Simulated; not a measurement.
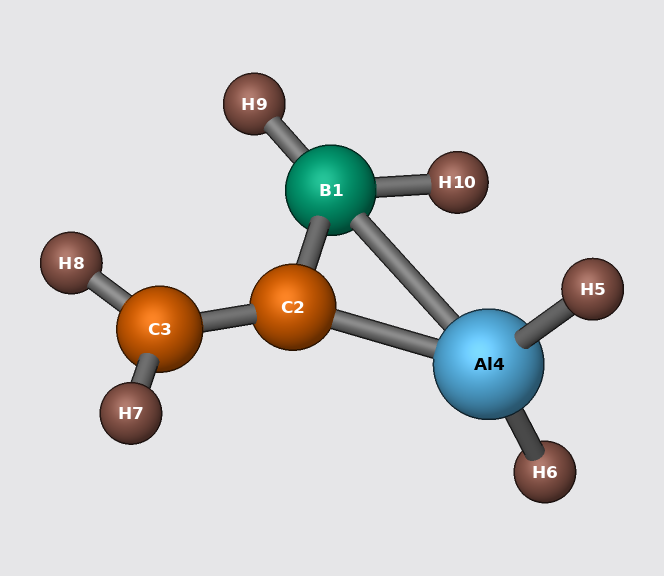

The questions are on Mulliken charges. The computed structure is the end point of a PBE-D4/def2-SVP optimisation. No frequency run is at hand to confirm it as a minimum. Method: RKS PBE-D4/def2-SVP.

Question: Which atom carries the highest charge (most positive or least negative)?

Answer: Al4 (0.35 e).

Question: And the lowest?

Answer: C2 (−0.18 e).

List the Mulliken charges.

```tsv
atom	value (e)
B1	0.02
C2	−0.18
C3	−0.03
Al4	0.35
H5	−0.13
H6	−0.13
H7	0.05
H8	0.05
H9	0.02
H10	−0.03
```

Mulliken values depend strongly on the basis set and can even reverse the polarity of a bond.

Cost: the run behind this (10 atoms in its input) took 23 s (wall time) on 2 threads of Arm Neoverse V1. The host was shared, so the time is rough. The program was a development build.
